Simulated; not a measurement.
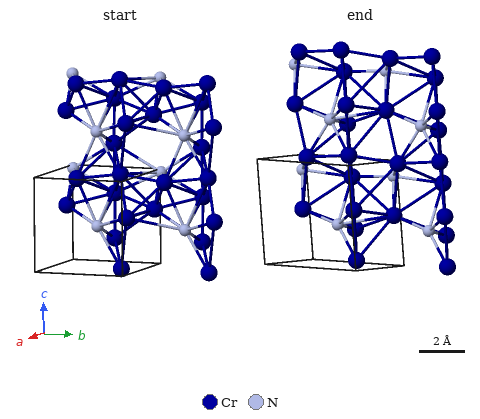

The structure of solid Cr₃N (a generated structure, set up in P1) (coarse preliminary run) before (left) and after (right) a relaxation, at one scale.

The picture is a ball-and-stick view of the cell of the calculation, repeated 1 × 2 × 2 with one cell outlined, seen slightly off an axis.

Method: DFT PBE, scalar-relativistic, plane waves, PAW.

The input:
```yaml
crystal:
  lattice:
    - [4.301854469, -0.0174773845, 0.0469618796]
    - [-0.0174773845, 4.2662904331, 0.0318132376]
    - [0.0469618796, 0.0318132376, 4.295527534]
  atoms:
    - { symbol: Cr, position: [0.2889769029, 0.0603615792, 0.6157716566] }
    - { symbol: Cr, position: [0.4695862499, 0.7543734809, 0.9965796677] }
    - { symbol: Cr, position: [0.7493062765, 0.9424020852, 0.578253093] }
    - { symbol: Cr, position: [0.4658066657, 0.2540526313, -0.0705288471] }
    - { symbol: Cr, position: [1.019847291, 0.4961060031, 0.7272033147] }
    - { symbol: Cr, position: [1.0334736779, 0.4931822984, 0.2524678419] }
    - { symbol: "N", position: [0.0295322219, 0.0244077104, 0.9693074151] }
    - { symbol: "N", position: [0.4434707141, 0.4751142115, 0.430945858] }
basis:
  ecutwfc: 420
kpoints:
  mp_grid: { grid: [6, 6, 6] }
hamiltonian:
  xc: pbe
scf:
  occupations: { method: gaussian, width: 0.2 }
  lower_state_search: "off"
output:
  forces: true
  stress: true
  eigenvalues: true
relax:
  adjacent_minimum: "off"
  f_tol: 0.025
  max_steps: 60
  cell: { stress_tol: 0.25 }
```

Launched with:
```bash
dft run input.yaml --threads 1 --pin off --max-ram 2560MiB --backend cpu --events-out ev --progress --plain --runs-dir out
```

Question: What changed between the two?

Answer: The run was cut off at its time limit before the relaxation converged, so the last structure is only a point on the way. Over 5 geometry steps the energy falls by 981 meV per atom. The largest force component goes from 10 to 1.8 eV/Å. Pressure: 37.17 GPa at the start and 6.21 GPa at the end. The atom that moves furthest relative to the cell is Cr2 (0.63 Å along [3 1 2]). By element the largest moves are Cr 0.63 Å, N 0.60 Å. Cell: a 4.302 → 4.172 Å (−3.0 %), b 4.266 → 4.229 Å (−0.9 %), c 4.296 → 4.822 Å (+12.2 %), α 89.2° → 94.8°, β 88.7° → 80.9°, γ 90.5° → 105.9°. Volume +2.4 %. Among the contacts that change: Cr1–Cr2 2.234 → 3.582 Å, Cr1–Cr6 3.963 → 2.682 Å, Cr4–N8 2.331 → 3.346 Å, Cr3–N8 2.709 → 3.569 Å. Among the angles between lasting bonds that change: Cr5–N7–Cr5 127.8° → 171.0°, Cr3–N7–Cr5 59.9° → 91.0°, Cr3–N7–Cr4 122.3° → 146.4°. The space group stays P1 (No. 1). The run took 8.3 min on 1 thread of Arm Neoverse V1, with other jobs on the host, peak memory 0.6 GiB.

Limits of the set-up: an element that often carries a moment was run without spin polarisation.
